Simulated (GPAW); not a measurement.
## Electronic structure of CuO in real space

```
Cu O
1.0
     2.66615    0.00000    0.00000
    -1.33307    2.30895    0.00000
     0.00000    0.00000    2.60203
Cu O
1 1
Direct
  0.00000 0.00000 0.00000
  0.66667 0.33333 0.50000
```

Space group P-6m2; a generated structure, not necessarily the stable one; built by placing these elements on a known structure type; computed pressure about 51 GPa in this cell.

Level of theory: Kohn-Sham DFT of a periodic cell, PBE, GPAW PAW data sets (gpaw-data 1.2.1) in GPAW 26.7.0.

The density is the valence pseudo-density of a PAW calculation; it isn't the true density close to the nuclei.

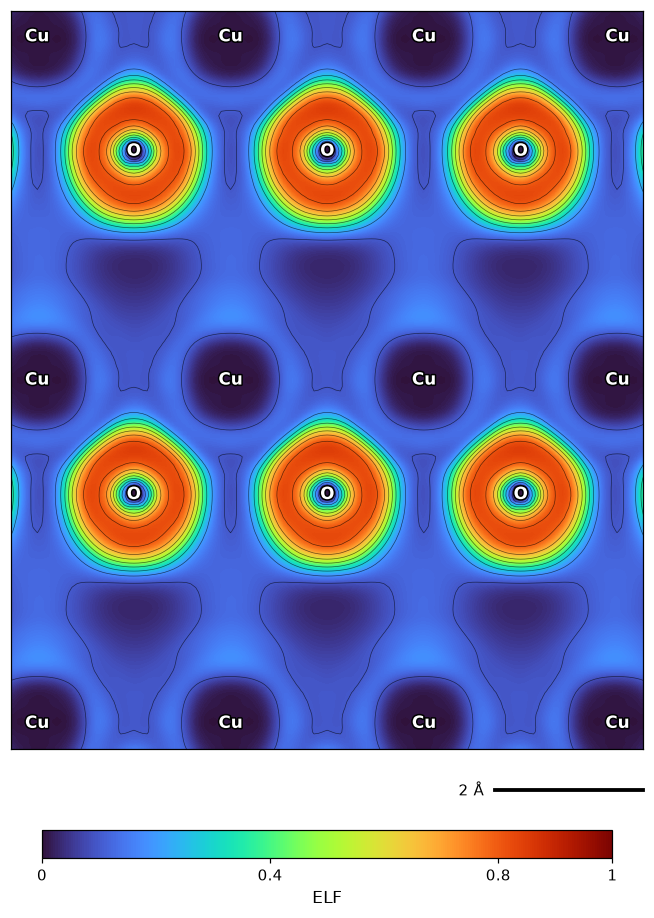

Figure 1. Electron localisation function on the (110) plane of the conventional cell.

**Read the bonding off the picture.**

- The section cuts through Cu and O sites.
- Cu–O (2.02 Å): the ELF peaks at about 0.85 in the valence shell of O, 0.6 Å from its nucleus, and is about 0.15 at the midpoint (no shared electron pair shows on this line).

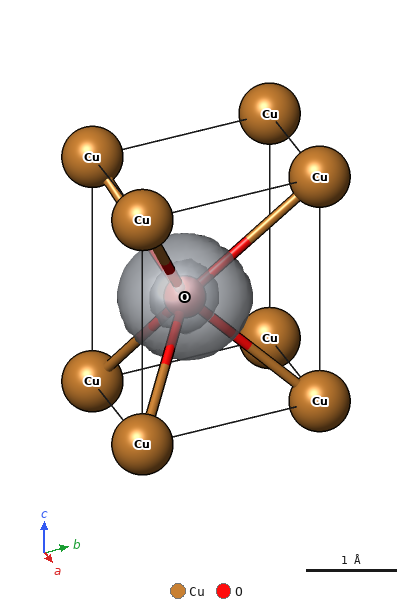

Figure 2. Isosurface of the ELF at 0.75 (grey), seen slightly off an axis. Core shells and regions of very low density are left out. Sticks mark near contacts.

**Where are the electrons localised?**

At this value the surface marks out one region wrapped around O (its valence shell), counted in one cell of 2 atoms. Any copies at cell faces, edges or corners count once.

Cost: the PBE single point behind this (2 atoms in its input) took 27 s (wall time) on one thread of Arm Neoverse V2. The host was shared with other jobs, which can slow a run.
